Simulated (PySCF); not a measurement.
Spin–spin coupling calculation of C3H4B2F2O2

System: C3H4B2F2O2, SMILES C=C=C(B(O)O)B(F)F.
Method: wB97X-D/pcseg-1 indirect spin-spin coupling, non-relativistic, gas phase (PySCF 2.14.0).

The geometry comes from this level: GFN2-xTB. Figures and captions count atoms from 1; the log counts them from 0 in places.

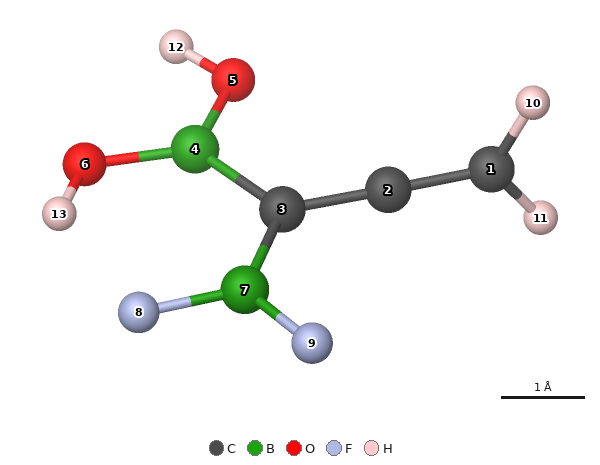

Figure 1. The input geometry (ball-and-stick view, seen at a tilt; atoms are numbered from 1 in the order of the input). Bond lengths as drawn: B–C 1.54 to 1.59 Å, B–F 1.32 to 1.33 Å, B–O 1.35 Å, C–C 1.29 to 1.32 Å, C–H 1.08 Å and H–O 0.96 Å.

### Input
```
{"job": {"kind": "j", "xc": "wB97X-D", "basis": "pcseg-1"}, "charge": 0, "multiplicity": 1}
C      2.480883     0.083284     0.533466
C      1.237669     0.215228     0.224556
C     -0.035599     0.324658    -0.086204
B     -0.967694    -0.965835     0.006100
O     -0.410259    -2.127359     0.402611
O     -2.287521    -0.946783    -0.294237
B     -0.603263     1.686728    -0.527390
F     -1.884500     1.852370    -0.855435
F      0.101579     2.800260    -0.622102
H      3.222280    -0.176847    -0.202730
H      2.831921     0.226298     1.541165
H     -1.027958    -2.859525     0.434895
H     -2.661928    -0.111993    -0.572422
```

The first line tells a small driver script what to run in PySCF; the rest is the geometry in Å.

Hardware: 1 CPU thread, shared host.

Launched with:
```bash
OMP_NUM_THREADS=1 python <driver script> task.json out
```

### What the program printed
```
coarse grid: 12256 points
cycle   1  E = -516.2386764381  dE =  1.562e+00  |g| = 9.648e-01  |ddm| = 4.089e+00
cycle   2  E = -516.2405781787  dE = -1.902e-03  |g| = 1.039e+00  |ddm| = 1.527e+00
cycle   3  E = -516.4195300594  dE = -1.790e-01  |g| = 6.643e-02  |ddm| = 7.907e-01
cycle   4  E = -516.4204875680  dE = -9.575e-04  |g| = 3.422e-02  |ddm| = 9.421e-02
cycle   5  E = -516.4207818603  dE = -2.943e-04  |g| = 1.041e-02  |ddm| = 4.426e-02
cycle   6  E = -516.4208107754  dE = -2.892e-05  |g| = 2.366e-03  |ddm| = 1.235e-02
cycle   7  E = -516.4208128197  dE = -2.044e-06  |g| = 6.816e-04  |ddm| = 3.659e-03
final grid: 123152 points
cycle   8  E = -516.4972141797  dE = -1.030e-04  |g| = 5.718e-03  |ddm| = 5.144e-02
cycle   9  E = -516.4972170362  dE = -2.856e-06  |g| = 5.104e-03  |ddm| = 1.044e-02
cycle  10  E = -516.4972217319  dE = -4.696e-06  |g| = 6.987e-04  |ddm| = 3.817e-03
cycle  11  E = -516.4972218520  dE = -1.200e-07  |g| = 2.569e-04  |ddm| = 1.089e-03
cycle  12  E = -516.4972218747  dE = -2.277e-08  |g| = 5.583e-05  |ddm| = 4.766e-04
cycle  13  E = -516.4972218760  dE = -1.247e-09  |g| = 3.136e-05  |ddm| = 1.002e-04
cycle  14  E = -516.4972218764  dE = -3.577e-10  |g| = 9.047e-06  |ddm| = 4.853e-05
```

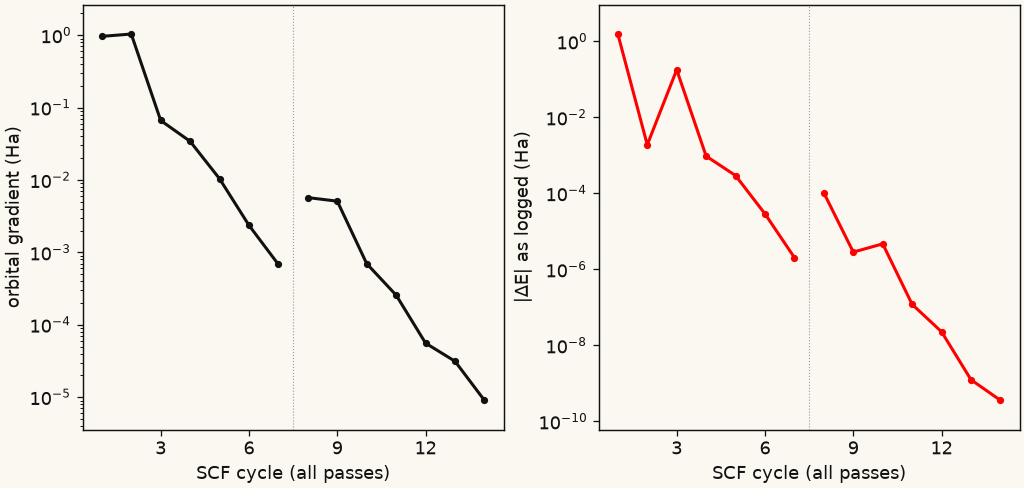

Figure 2. Convergence of the self-consistent field: orbital gradient and size of the energy change against the SCF cycle. The dotted line marks the change from a coarse to the final integration grid. The first 7 cycles use a coarse grid, the final grid takes over at cycle 8, and the field converges after 14 cycles in all.

```
converged SCF energy = -516.4972218764

Indirect spin-spin couplings (Hz)
  i      j    bonds     total        FC       PSO       DSO        SD
  0 C    3 B    3      4.874     4.859    -0.071    -0.036     0.122
  0 C    6 B    3      5.686     5.751    -0.098    -0.033     0.067
  0 C    7 F    4      1.090     1.668    -0.315    -0.247    -0.017
  0 C    8 F    4     -1.270    -0.913    -0.356    -0.055     0.054
  0 C    9 H    1    165.807   164.679     0.488     0.640         -
  0 C   10 H    1    166.759   165.633     0.486     0.640         -
  1 C    3 B    2     -4.347    -4.364    -0.014     0.072    -0.042
  1 C    6 B    2     -2.496    -2.785    -0.004     0.080     0.214
  1 C    7 F    3     16.939    11.034     3.517    -0.245     2.633
  1 C    8 F    3     -0.999    -0.139    -2.736     0.107     1.770
  1 C    9 H    2     -4.938    -3.314    -1.133    -0.491         -
  1 C   10 H    2     -4.858    -3.234    -1.133    -0.491         -
  1 C   11 H    4     -0.266    -0.079     0.281    -0.467         -
  2 C    3 B    1     78.241    78.562    -1.058     0.416     0.321
  2 C    6 B    1     97.520    98.529    -1.588     0.445     0.134
  2 C    7 F    2     41.618    45.453    -3.739     0.083    -0.179
  2 C    8 F    2     22.049    27.433    -5.247     0.014    -0.151
  2 C    9 H    3      6.643     6.820     0.169    -0.346         -
  2 C   10 H    3      6.665     6.842     0.169    -0.346         -
  2 C   11 H    3      5.340     5.611     0.292    -0.563         -
  2 C   12 H    3      1.019     1.037    -0.238     0.219         -
  3 B    4 O    1    -24.703   -28.900     4.488    -0.156    -0.135
  3 B    5 O    1    -23.898   -28.211     4.536    -0.162    -0.061
  3 B    6 B    2     -2.270    -2.249    -0.138     0.148    -0.032
  3 B    7 F    3     -3.375    -2.777    -0.665     0.173    -0.106
  3 B    8 F    3      9.366     9.208     0.304    -0.193     0.046
  3 B    9 H    4     -3.009    -2.924     0.075    -0.165     0.006
  3 B   10 H    4     -3.004    -2.920     0.075    -0.165     0.006
  3 B   11 H    2     -2.443    -1.040    -0.462    -0.857    -0.085
  3 B   12 H    2      0.670     2.014    -0.473    -0.824    -0.047
  4 O    6 B    3     -2.706    -2.683    -0.036     0.020    -0.006
  4 O    7 F    4      0.306     0.069     0.051     0.105     0.080
  4 O    8 F    4     -3.244    -2.904    -0.331     0.111    -0.120
  4 O   11 H    1    -81.015   -69.931   -10.674    -0.410         -
  4 O   12 H    3     -1.211    -1.600    -0.037     0.425         -
  5 O    6 B    3      0.269     0.194     0.069    -0.020     0.025
  5 O    7 F    4      1.870     1.289     1.017    -0.072    -0.364
  5 O    8 F    4      0.300    -0.038     0.107     0.122     0.109
  5 O    9 H    5     -0.166    -0.217    -0.063     0.115         -
  5 O   10 H    5     -0.167    -0.218    -0.064     0.115         -
  5 O   11 H    3     -0.660    -1.160     0.557    -0.057         -
  5 O   12 H    1    -87.440   -77.283    -9.695    -0.462         -
  6 B    7 F    1    -15.178    25.345   -41.041     1.187    -0.669
  6 B    8 F    1     -5.907    37.539   -44.050     1.141    -0.536
  6 B    9 H    4     -2.972    -2.916     0.083    -0.153     0.014
  6 B   10 H    4     -2.969    -2.913     0.083    -0.153     0.014
  6 B   11 H    4      0.941     1.064     0.264    -0.383    -0.003
  7 F    8 F    2    -90.665   121.627  -216.787    -0.602     5.096
  7 F    9 H    5      0.307     0.716     0.408    -0.834     0.018
  7 F   10 H    5      0.304     0.713     0.408    -0.835     0.018
  7 F   11 H    5     -0.672    -0.266     0.595    -1.005     0.005
  7 F   12 H    5     -7.390    -8.052    -3.439     3.347     0.755
  8 F    9 H    5      0.967     1.400    -0.057    -0.363    -0.014
  8 F   10 H    5      0.968     1.401    -0.059    -0.360    -0.014
  8 F   11 H    5      0.977     1.302     0.852    -1.198     0.021
  8 F   12 H    5     -0.995    -0.174    -0.101    -0.602    -0.119
  9 H   10 H    2    -15.991   -15.286     2.865    -3.570         -
  9 H   11 H    6     -0.566    -0.145     0.801    -1.222         -
  9 H   12 H    6     -0.485    -0.135     0.538    -0.888         -
 10 H   11 H    6     -0.566    -0.145     0.800    -1.221         -
 10 H   12 H    6     -0.485    -0.135     0.539    -0.889         -
 11 H   12 H    4     -1.395    -0.276     1.846    -2.965         -
```

### Results in brief

```csv
quantity,value
outcome,converged
total energy,−516.497222 hartree
HOMO,−9.73 eV
LUMO,0.24 eV
dipole moment,1.17 D
wall time,35 s
peak memory,0.79 GiB
```

Settings chosen away from the usual ones: wB97X-D/pcseg-1.

Hardware: one thread of Arm Neoverse V1. The machine was shared with other jobs.
